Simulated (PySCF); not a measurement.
# Excited-state calculation of CH₁₀BN₃Si₂

CH₁₀BN₃Si₂, computed with TDDFT PBE0/def2-SVPD, vertical, gas phase, core orbitals frozen in the response (PySCF 2.14.0).

The geometry comes from this level: GFN2-xTB.

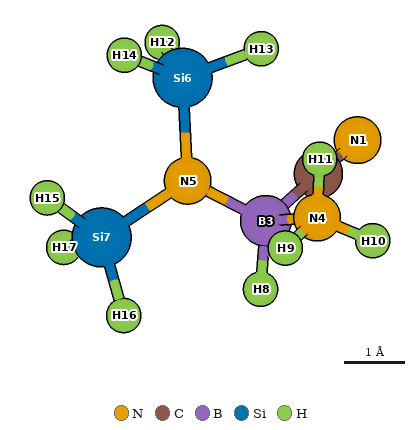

The structure as given in the input (ball-and-stick view, seen at a tilt; atoms are numbered from 1 in the order of the input). Bond lengths as drawn: B–C 1.55 Å, B–H 1.19 Å, B–N 1.51 to 1.68 Å, C–N 1.15 Å, H–N 1.02 Å, H–Si 1.46 to 1.48 Å and N–Si 1.73 Å.

### Results in brief

| quantity | value |
| --- | --- |
| outcome | converged |
| total energy | −811.423927 hartree |
| HOMO | −7.25 eV |
| LUMO | −0.66 eV |
| dipole moment | 6.21 D |
| mean polarisability | 99.17 a.u. |
| lowest singlet excitation | 5.50 eV |
| hardware | 1 CPU thread, shared host |
| wall time | 68 s |
| peak memory | 0.91 GiB |

### Input
```
{"job": {"kind": "uv", "xc": "PBE0", "basis": "def2-SVPD", "nstates": 6, "ntriplets": 2}, "charge": 0, "multiplicity": 1}
N      1.234997     2.738483    -1.239441
C      1.042698     1.627681    -1.015673
B      0.793868     0.120467    -0.736778
N      1.936160    -0.279263     0.427639
N     -0.531811    -0.174544    -0.069712
Si    -1.202954     0.980181     1.034434
Si    -1.479738    -1.512347    -0.626115
H      1.035681    -0.555686    -1.683530
H      1.820376    -1.264430     0.643831
H      2.883548    -0.083394     0.117976
H      1.703384     0.277238     1.246362
H     -2.064719     1.975129     0.396490
H     -0.066531     1.648346     1.700906
H     -1.939907     0.235537     2.059603
H     -2.281244    -1.979066     0.508685
H     -0.543636    -2.575604    -1.016823
H     -2.347171    -1.166700    -1.757762
```

The first line tells a small driver script what to run in PySCF; the rest is the geometry in Å.

Launched with:
```bash
OMP_NUM_THREADS=1 python <driver script> task.json out
```

### Log
```
coarse grid: 14808 points
cycle   1  E = -811.2572687202  dE =  4.886e-01  |g| = 5.428e-01  |ddm| = 7.011e+00
cycle   2  E = -811.1533578487  dE =  1.039e-01  |g| = 8.780e-01  |ddm| = 2.370e+00
cycle   3  E = -811.3297424657  dE = -1.764e-01  |g| = 1.210e-01  |ddm| = 1.454e+00
cycle   4  E = -811.3316073390  dE = -1.865e-03  |g| = 8.361e-02  |ddm| = 2.262e-01
cycle   5  E = -811.3331112092  dE = -1.504e-03  |g| = 2.002e-02  |ddm| = 1.118e-01
cycle   6  E = -811.3332089682  dE = -9.776e-05  |g| = 2.553e-03  |ddm| = 3.478e-02
cycle   7  E = -811.3332106143  dE = -1.646e-06  |g| = 9.394e-04  |ddm| = 6.559e-03
final grid: 132968 points
cycle   8  E = -811.4239124756  dE = -4.585e-05  |g| = 7.826e-03  |ddm| = 1.695e-01
cycle   9  E = -811.4238976948  dE =  1.478e-05  |g| = 1.134e-02  |ddm| = 2.804e-02
cycle  10  E = -811.4239263961  dE = -2.870e-05  |g| = 1.307e-03  |ddm| = 1.552e-02
cycle  11  E = -811.4239267529  dE = -3.568e-07  |g| = 4.394e-04  |ddm| = 2.262e-03
cycle  12  E = -811.4239267823  dE = -2.944e-08  |g| = 2.434e-04  |ddm| = 6.512e-04
cycle  13  E = -811.4239267950  dE = -1.269e-08  |g| = 6.441e-05  |ddm| = 3.149e-04
cycle  14  E = -811.4239267960  dE = -9.234e-10  |g| = 1.100e-05  |ddm| = 1.104e-04
```

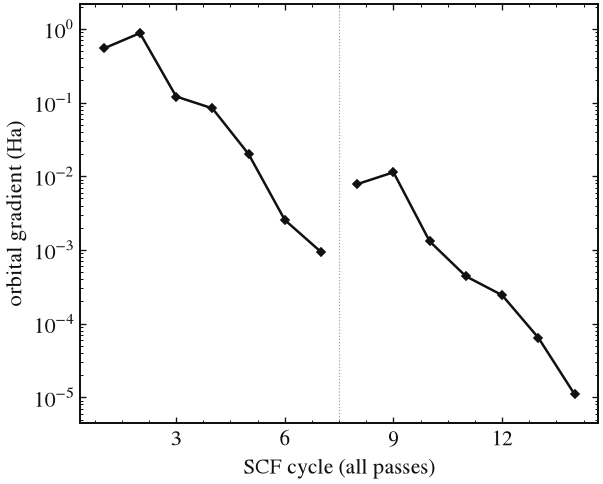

Convergence of the self-consistent field: orbital gradient against the SCF cycle. The dotted line marks the change from a coarse to the final integration grid. The first 7 cycles use a coarse grid, the final grid takes over at cycle 8, and the field converges after 14 cycles in all.

```
converged SCF energy = -811.4239267960

Static polarisability (au): isotropic 99.174, principal 88.929 97.867 110.727

Singlet excitations
state   eV       nm        f      main configurations
  1   5.5008    225.4   0.01202   H->L 0.94
  2   6.1927    200.2   0.01952   H->L+1 0.91
  3   6.5405    189.6   0.00668   H->L+2 0.86, H->L+3 0.08
  4   6.7742    183.0   0.02234   H->L+3 0.79
  5   6.9921    177.3   0.00845   H-1->L 0.83
  6   7.0794    175.1   0.02441   H->L+4 0.83

Triplet excitations (Tamm-Dancoff, eV): 5.3447 5.8219
```

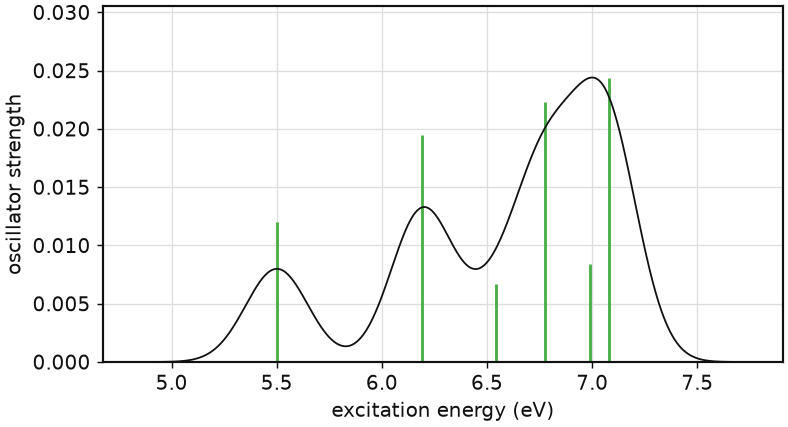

Computed excitations as sticks (degenerate states added up, dark ones marked on the axis), with a Gaussian envelope of 0.35 eV full width at half maximum, scaled to the tallest. Of the 6 states the lowest lies at 5.50 eV (f = 0.012); the strongest line is at 7.08 eV, or 175 nm (f = 0.024).

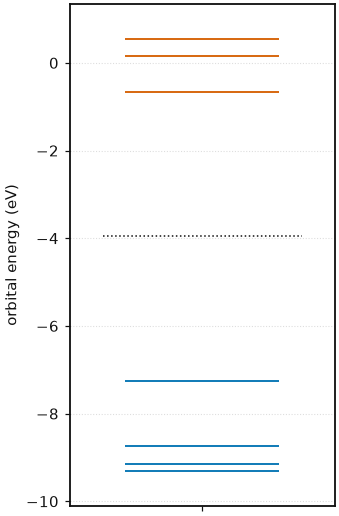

Orbital energies near the frontier; the dotted line parts filled from empty levels, and levels within 0.02 eV of each other stand side by side. Highest filled −7.25 eV, lowest empty −0.66 eV, 6.59 eV apart.

Hardware used: one thread of Arm Neoverse N1. The machine was shared with other jobs.
